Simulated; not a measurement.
**Geometry relaxation of C3H12InP (charge +1) (part 1 of 2)**

System: C3H12InP, charge +1, multiplicity 2.
Method: HF/STO-3G, UHF.

The geometry was optimised with HF/STO-3G. Figures and captions count atoms from 1; the log counts them from 0 in places.

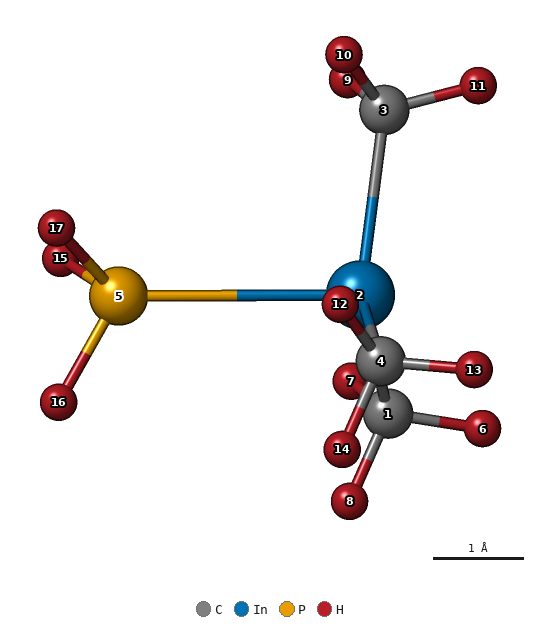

Figure 1. The input geometry (ball-and-stick view, seen at a tilt; atoms are numbered from 1 in the order of the input). Sticks mark near contacts. Bond lengths as drawn: C–H 1.08 Å, C–In 2.11 Å, H–P 1.37 Å and In–P 2.70 Å.

Input
```yaml
crystal:
  periodic: [false, false, false]
  atoms:
    - {symbol: C, position_ang: [-0.702092, 0.947488, -1.905811]}
    - {symbol: In, position_ang: [0.327125, -0.117954, -0.402356]}
    - {symbol: C, position_ang: [2.076149, 0.735341, 0.414776]}
    - {symbol: C, position_ang: [0.102243, -2.215168, -0.324913]}
    - {symbol: P, position_ang: [-1.334576, 0.481239, 1.641631]}
    - {symbol: H, position_ang: [-0.211834, 0.860560, -2.867576]}
    - {symbol: H, position_ang: [-0.772881, 2.009787, -1.704525]}
    - {symbol: H, position_ang: [-1.716695, 0.599082, -2.058130]}
    - {symbol: H, position_ang: [1.986310, 1.799091, 0.600176]}
    - {symbol: H, position_ang: [2.370891, 0.286940, 1.356091]}
    - {symbol: H, position_ang: [2.926173, 0.620962, -0.246492]}
    - {symbol: H, position_ang: [0.410689, -2.643439, 0.621371]}
    - {symbol: H, position_ang: [0.696498, -2.711563, -1.082113]}
    - {symbol: H, position_ang: [-0.917901, -2.541901, -0.487886]}
    - {symbol: H, position_ang: [-1.525011, 1.798436, 1.986244]}
    - {symbol: H, position_ang: [-2.654445, 0.104333, 1.564690]}
    - {symbol: H, position_ang: [-1.060641, -0.013225, 2.894824]}
basis:
  gaussian:
    orbitals: STO-3G
magnetization:
  spin_polarized: true
  initial_magnetization: 1
total_charge: 1
hamiltonian:
  xc: hf
relax: {}
```

Hardware: 1 thread of AMD EPYC (Zen 3), 32 GiB of memory available, shared host.

Command:
```bash
dft run molecule.yaml --threads 1 --pin off --max-ram 3480MiB --events-out events.jsonl --progress --plain --runs-dir runs
```

Output
```
The last accepted step is kept in runs//last_step.txt (removed where the run ends without a failure and the disk answers)
Functional definition: HF
  name "HF"
  exchange = exact_x
  correlation = 0
889 factors; integrals over basis functions are off by at most 1.3e-5 eV
mean field evaluation 1: about -167044.2823 eV, gradient 1.1e1 eV
mean field evaluation 2: about -167044.3859 eV, gradient 1.1e1 eV
mean field evaluation 4: about -167045.6427 eV, gradient 1.7e0 eV
mean field evaluation 8: about -167045.7328 eV, gradient 1.9e-1 eV
mean field evaluation 16: about -167045.7411 eV, gradient 2.5e-5 eV
mean field evaluation 32: about -167045.6973 eV, gradient 1.1e0 eV
mean field evaluation 64: about -167045.3749 eV, gradient 4.3e0 eV
mean field evaluation 96: about -167045.5843 eV, gradient 2.0e0 eV
mean field -167045.74107939 eV, -6138.8177569974 hartree, gradient 2.5e-5 eV, S^2 0.769130; 5 other end points of the search recorded, 0 dependent functions left out
the calculation of the forces begins
reference -167045.74107939 eV, -6138.8177569974 hartree; 47, 46 occupied and 16, 17 virtual orbitals, 889 factors
relax step   1: F+E_penalty+E_count = -167045.74107939 eV  Δ(F+E_penalty+E_count) = +0.000e0 eV  max|allowed force component| = 2.894e0 eV/Å  Δτ_max = 0.0000 Å  (237 SCF iters, accepted)
these checks for a lower state are left out or cut short: starts, cluster_reference, orbital_swaps, neighbouring_geometries, increment
889 factors; integrals over basis functions are off by at most 1.9e-5 eV
mean field -167046.43656669 eV, -6138.8433156845 hartree, gradient 2.0e-5 eV, S^2 0.766551; 1 other end points of the search recorded, 0 dependent functions left out
the calculation of the forces begins
reference -167046.43656669 eV, -6138.8433156845 hartree; 47, 46 occupied and 16, 17 virtual orbitals, 889 factors
relax step   2: F+E_penalty+E_count = -167046.43656669 eV  Δ(F+E_penalty+E_count) = -6.955e-1 eV  max|allowed force component| = 1.549e0 eV/Å  Δτ_max = 0.1932 Å  (44 SCF iters, accepted)
these checks for a lower state are left out or cut short: starts, cluster_reference, orbital_swaps, neighbouring_geometries, increment
889 factors; integrals over basis functions are off by at most 2.4e-5 eV
mean field -167046.74569466 eV, -6138.8546759279 hartree, gradient 1.3e-5 eV, S^2 0.762734; 0 other end points of the search recorded, 0 dependent functions left out
the calculation of the forces begins
reference -167046.74569466 eV, -6138.8546759279 hartree; 47, 46 occupied and 16, 17 virtual orbitals, 889 factors
relax step   3: F+E_penalty+E_count = -167046.74569466 eV  Δ(F+E_penalty+E_count) = -3.091e-1 eV  max|allowed force component| = 1.124e0 eV/Å  Δτ_max = 0.1766 Å  (34 SCF iters, accepted)
these checks for a lower state are left out or cut short: starts, cluster_reference, orbital_swaps, neighbouring_geometries, increment
889 factors; integrals over basis functions are off by at most 3.6e-5 eV
mean field -167046.85562128 eV, -6138.8587156567 hartree, gradient 2.3e-5 eV, S^2 0.762530; 0 other end points of the search recorded, 0 dependent functions left out
the calculation of the forces begins
reference -167046.85562128 eV, -6138.8587156567 hartree; 47, 46 occupied and 16, 17 virtual orbitals, 889 factors
relax step   4: F+E_penalty+E_count = -167046.85562128 eV  Δ(F+E_penalty+E_count) = -1.099e-1 eV  max|allowed force component| = 9.168e-1 eV/Å  Δτ_max = 0.1665 Å  (33 SCF iters, accepted)
these checks for a lower state are left out or cut short: starts, cluster_reference, orbital_swaps, neighbouring_geometries, increment
891 factors; integrals over basis functions are off by at most 1.3e-5 eV
mean field evaluation 128: about -167046.8326 eV, gradient 1.1e-1 eV
mean field -167046.92578662 eV, -6138.8612941853 hartree, gradient 2.1e-5 eV, S^2 0.762381; 0 other end points of the search recorded, 0 dependent functions left out
the calculation of the forces begins
reference -167046.92578662 eV, -6138.8612941853 hartree; 47, 46 occupied and 16, 17 virtual orbitals, 891 factors
relax step   5: F+E_penalty+E_count = -167046.92578662 eV  Δ(F+E_penalty+E_count) = -7.017e-2 eV  max|allowed force component| = 6.495e-1 eV/Å  Δτ_max = 0.1585 Å  (33 SCF iters, accepted)
these checks for a lower state are left out or cut short: starts, cluster_reference, orbital_swaps, neighbouring_geometries, increment
891 factors; integrals over basis functions are off by at most 1.9e-5 eV
mean field -167046.94654507 eV, -6138.8620570442 hartree, gradient 2.0e-5 eV, S^2 0.762276; 0 other end points of the search recorded, 0 dependent functions left out
the calculation of the forces begins
reference -167046.94654507 eV, -6138.8620570442 hartree; 47, 46 occupied and 16, 17 virtual orbitals, 891 factors
relax step   6: F+E_penalty+E_count = -167046.94654507 eV  Δ(F+E_penalty+E_count) = -2.076e-2 eV  max|allowed force component| = 2.459e-1 eV/Å  Δτ_max = 0.1167 Å  (34 SCF iters, accepted)
these checks for a lower state are left out or cut short: starts, cluster_reference, orbital_swaps, neighbouring_geometries, increment
891 factors; integrals over basis functions are off by at most 1.9e-5 eV
mean field -167046.95155770 eV, -6138.8622412549 hartree, gradient 2.5e-5 eV, S^2 0.762081; 0 other end points of the search recorded, 0 dependent functions left out
the calculation of the forces begins
reference -167046.95155770 eV, -6138.8622412549 hartree; 47, 46 occupied and 16, 17 virtual orbitals, 891 factors
relax step   7: F+E_penalty+E_count = -167046.95155770 eV  Δ(F+E_penalty+E_count) = -5.013e-3 eV  max|allowed force component| = 2.101e-1 eV/Å  Δτ_max = 0.0591 Å  (28 SCF iters, accepted)
these checks for a lower state are left out or cut short: starts, cluster_reference, orbital_swaps, neighbouring_geometries, increment
891 factors; integrals over basis functions are off by at most 1.8e-5 eV
mean field -167046.95891767 eV, -6138.8625117290 hartree, gradient 2.4e-5 eV, S^2 0.762021; 0 other end points of the search recorded, 0 dependent functions left out
the calculation of the forces begins
reference -167046.95891767 eV, -6138.8625117290 hartree; 47, 46 occupied and 16, 17 virtual orbitals, 891 factors
relax step   8: F+E_penalty+E_count = -167046.95891767 eV  Δ(F+E_penalty+E_count) = -7.360e-3 eV  max|allowed force component| = 2.665e-2 eV/Å  Δτ_max = 0.0276 Å  (27 SCF iters, accepted)
these checks for a lower state are left out or cut short: starts, cluster_reference, orbital_swaps, neighbouring_geometries, increment
891 factors; integrals over basis functions are off by at most 1.8e-5 eV
mean field evaluation 160: about -167046.9591 eV, gradient 1.5e-4 eV
mean field -167046.95910282 eV, -6138.8625185329 hartree, gradient 1.9e-5 eV, S^2 0.762042; 0 other end points of the search recorded, 0 dependent functions left out
the calculation of the forces begins
reference -167046.95910282 eV, -6138.8625185329 hartree; 47, 46 occupied and 16, 17 virtual orbitals, 891 factors
relax step   9: F+E_penalty+E_count = -167046.95910282 eV  Δ(F+E_penalty+E_count) = -1.851e-4 eV  max|allowed force component| = 8.923e-3 eV/Å  Δτ_max = 0.0097 Å  (28 SCF iters, accepted)
```

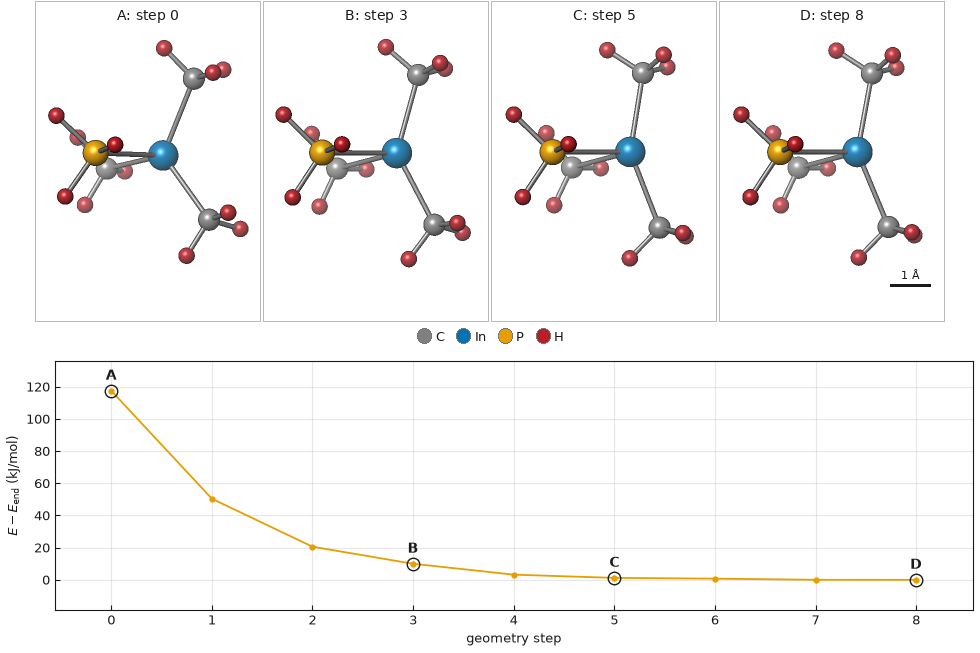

Figure 2. Frames of the relaxation (ball-and-stick view, seen at a tilt) above the curves, on which the letters mark them (the first geometry is step 0 here and step 1 in the log).

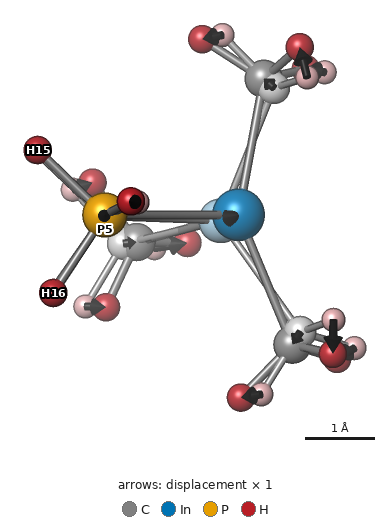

Figure 3. Start (faint) and end (solid) with the displacements as black arrows, at true length (ball-and-stick view, seen at a tilt). The two geometries are laid on each other by the best rigid fit. The atom that moves furthest after the best rigid fit is In2 (0.56 Å). Largest moves by element: In 0.56 Å, H 0.53 Å, C 0.23 Å, P 0.17 Å. Among the contacts that change: C1–In2 2.111 → 2.524 Å, In2–P5 2.702 → 2.633 Å, In2–C3 2.111 → 2.062 Å. Among the angles that change: C3–In2–C4 118.4° → 146.3°, C1–In2–C3 118.4° → 96.7°, In2–C1–H6 111.8° → 99.8°. After 8 geometry steps the energy has fallen by 117.5 kJ/mol. Largest force component: 2.9 eV/Å at the start, 0.0089 eV/Å at the end. (Atoms are counted from 1 in the order of the input.)

```
891 factors; integrals over basis functions are off by at most 1.8e-5 eV
mean field -167046.95910282 eV, -6138.8625185329 hartree, gradient 2.0e-5 eV, S^2 0.762042; 1 other end points of the search recorded, 0 dependent functions left out
the calculation of the forces begins
reference -167046.95910282 eV, -6138.8625185329 hartree; 47, 46 occupied and 16, 17 virtual orbitals, 891 factors
Total energy: -167046.95910282 eV, -6138.8625185329 hartree
Atom 0 at    -0.536413     0.833484    -1.893311 Å, force     0.001505    -0.000853    -0.000638 eV/Å
Atom 1 at     0.489020    -0.349060     0.087309 Å, force    -0.003475     0.001072     0.005056 eV/Å
Atom 2 at     2.063102     0.956084     0.357000 Å, force     0.001886     0.005394     0.003542 eV/Å
Atom 3 at    -0.085749    -2.256049    -0.448313 Å, force    -0.004789    -0.004620     0.001035 eV/Å
Atom 4 at    -1.343281     0.446687     1.802820 Å, force     0.008923    -0.005177    -0.003125 eV/Å
Atom 5 at     0.173559     0.551840    -2.664445 Å, force    -0.005520     0.003484     0.000836 eV/Å
Atom 6 at    -0.505539     1.868416    -1.567305 Å, force    -0.003439    -0.005229    -0.002314 eV/Å
Atom 7 at    -1.513020     0.362419    -1.944838 Å, force     0.003735     0.005515     0.000365 eV/Å
Atom 8 at     1.753961     1.991657     0.417310 Å, force     0.000749    -0.005460    -0.000134 eV/Å
Atom 9 at     2.600830     0.739928     1.272071 Å, force    -0.001012     0.000979    -0.005460 eV/Å
Atom 10 at     2.785701     0.892033    -0.445310 Å, force    -0.002323    -0.003120     0.003226 eV/Å
Atom 11 at     0.121673    -2.966124     0.342889 Å, force    -0.000073     0.002399    -0.005106 eV/Å
Atom 12 at     0.443475    -2.608999    -1.323129 Å, force     0.001099     0.002003     0.004518 eV/Å
Atom 13 at    -1.142455    -2.337940    -0.668048 Å, force     0.005175     0.001154     0.001526 eV/Å
Atom 14 at    -1.492111     1.798785     2.005617 Å, force    -0.000342    -0.000422    -0.001692 eV/Å
Atom 15 at    -2.646029     0.069049     1.575490 Å, force     0.000600     0.001016    -0.001345 eV/Å
Atom 16 at    -1.166721     0.007798     3.094194 Å, force    -0.002700     0.001866    -0.000289 eV/Å
Dipole moment:    -0.791096     0.433816     0.380648 e Å
```

Run time: the run behind this (17 atoms in its input) took 69 s (wall time) on one thread of AMD EPYC 7R43 (Zen 3). The machine was shared with other jobs. The program was a development build.
